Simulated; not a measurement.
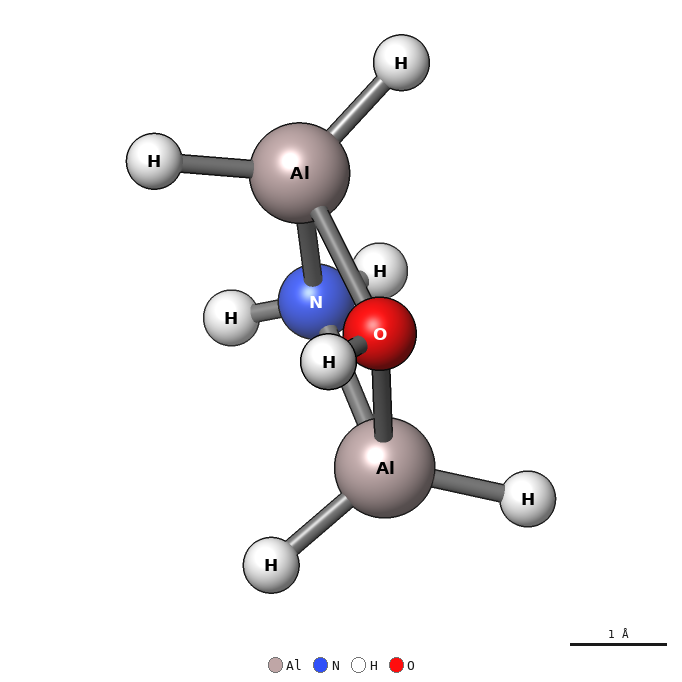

Starting geometry of the run.

The calculation was set up as follows.

```yaml
crystal:
  periodic: [false, false, false]
  atoms:
    - {symbol: Al, position_ang: [-1.487397, -0.199159, -0.681391]}
    - {symbol: N, position_ang: [0.387096, -1.274712, -0.098208]}
    - {symbol: H, position_ang: [-1.448623, 0.116130, -2.234122]}
    - {symbol: H, position_ang: [-2.707152, -0.747006, 0.161870]}
    - {symbol: Al, position_ang: [1.325312, 0.540066, 0.817613]}
    - {symbol: O, position_ang: [-0.579566, 1.489053, 0.353398]}
    - {symbol: H, position_ang: [2.407538, 1.129356, -0.179111]}
    - {symbol: H, position_ang: [1.457077, 0.347139, 2.381059]}
    - {symbol: H, position_ang: [0.237916, -2.039572, 0.559531]}
    - {symbol: H, position_ang: [0.907833, -1.644833, -0.893305]}
    - {symbol: H, position_ang: [-0.500134, 2.283439, -0.187333]}
basis:
  gaussian: {orbitals: def2-SVP}
hamiltonian: {xc: pbe0, dispersion: d4}
saddle:
  f_tol: 0.04
  max_steps: 70
  order_check: false
  mode_guess:
    - [-0.4206, 1.2555, 0.2145]
    - [1.2565, 0.3301, 0.6696]
    - [0.0000, 0.0000, 0.0000]
    - [0.0000, 0.0000, 0.0000]
    - [0.4554, -1.2463, -0.1959]
    - [-1.2913, -0.3393, -0.6882]
    - [0.0000, 0.0000, 0.0000]
    - [0.0000, 0.0000, 0.0000]
    - [0.0000, 0.0000, 0.0000]
    - [0.0000, 0.0000, 0.0000]
    - [0.0000, 0.0000, 0.0000]
```

What the program printed (its end):

```
mean field -16828.85990270 eV, -618.4491944132 hartree, gradient 7.8e-7 eV, S^2 0.000000; 0 other end points of the search recorded, 0 dependent functions left out
the calculation of the forces begins
reference -16828.85994607 eV, -618.4491960069 hartree; 24, 24 occupied and 75, 75 virtual orbitals, 1017 factors
saddle step  53: F+E_penalty+E_count = -16828.95787077 eV  max|allowed force component| = 3.860e-2 eV/Å  curvature = -0.0096 eV/Å²  mode residual = 9.99e-2 eV/Å²  Δτ_max = 0.0536 Å  (21 rotations, 29 force calls, 384 SCF iters)  cluster: 3 rotations left out, max|force component along them| = 6.612e-8 eV/Å
Error: the saddle search stopped after 53 steps at a force within `saddle.f_tol`, on a geometry that it can call neither a saddle nor a minimum. The deciding curvature is -0.010 ± 0.003 eV/Å² (`saddle.curvature_tol` = 5.0e-2) with a residual of 9.99e-2 eV/Å² (`saddle.rotation.residual_tol` = 1.0e-1); the other curvature read beside it is +0.001 ± 0.038 eV/Å². A curvature within its tolerance of zero comes of noisy forces (tighten `saddle.dr2_threshold` and, under a hybrid functional on plane waves, `saddle.exx_energy_threshold`; in a Gaussian basis set `accuracy: high`), of a flat stretch of a valley (tighten `saddle.f_tol`), or of solves that end off the electron count, as they can under `cold` smearing where the levels leave a gap (set `scf.occupations.method` to `fixed`, `gaussian`, `fermi_dirac` or, not under a hybrid functional, `methfessel_paxton`). For a residual above its tolerance raise `saddle.rotation.max_rotations` and `saddle.rotation.max_unguided_rotations`, or loosen `saddle.rotation.residual_tol` where the forces' noise keeps it out of reach. The ± is a reading's asymmetry, taken as the error of a positive curvature. Such a curvature stays undecided where it or the other curvature read, less its own ±, is not over `saddle.curvature_tol`. A negative one must be confirmed at half of `saddle.amplitude`, with the atoms moved between the exchange–correlation grid's points (not under `hamiltonian.xc: hf`) and by an estimate at the nearby stationary point. Where `saddle.amplitude` is far under its default, raise it towards the default first. Otherwise see `saddle.amplitude`. From 41 of its steps this search moved with no negative curvature along its mode to follow. A search started from a geometry of this one does not count those moves and, where it converges, warns only of its own
F+E_penalty+E_count at the last step = -16828.95787077 eV
to start another search from the last step: its geometry and its mode (saddle.mode_guess, Cartesian):
  atoms:
    - { symbol: Al, position_ang: [-2.72383528, 1.09541720, -1.07664777] }
    - { symbol: N, position_ang: [1.79264224, -1.87439901, 0.49222118] }
    - { symbol: H, position_ang: [-1.96683163, 0.65006309, -2.40137433] }
    - { symbol: H, position_ang: [-2.93249534, 0.16390223, 0.18342725] }
    - { symbol: Al, position_ang: [2.91137813, -0.84237739, 1.40035040] }
    - { symbol: O, position_ang: [-3.37928707, 2.66262889, -0.94578525] }
    - { symbol: H, position_ang: [3.81699480, 0.16429417, 0.57071880] }
    - { symbol: H, position_ang: [2.94413815, -0.97833414, 2.98149399] }
    - { symbol: H, position_ang: [1.15065322, -2.54671484, 0.89816025] }
    - { symbol: H, position_ang: [1.68693921, -1.86583024, -0.51655377] }
    - { symbol: H, position_ang: [-3.30039643, 3.37125105, -1.58600975] }
  mode_guess:
    - [-0.21180912, 0.18883072, -0.08286408]
    - [0.22974803, -0.17872693, 0.08769497]
    - [-0.14960003, 0.19415809, -0.05101719]
    - [-0.13038382, 0.21904861, -0.04409877]
    - [0.18813594, -0.12949200, 0.08226699]
    - [-0.35391827, 0.13580013, -0.15832029]
    - [0.13316883, -0.08667363, 0.07295305]
    - [0.21195669, -0.12934363, 0.08226294]
    - [0.24870793, -0.19945613, 0.08269939]
    - [0.20548656, -0.14986889, 0.09020478]
    - [-0.37149274, 0.13572366, -0.16178179]
```

The run did not converge.

Timing: the run behind this (11 atoms in its input) lasted 2.9 min of wall time on 4 threads (processor not recorded). The program was a development build.
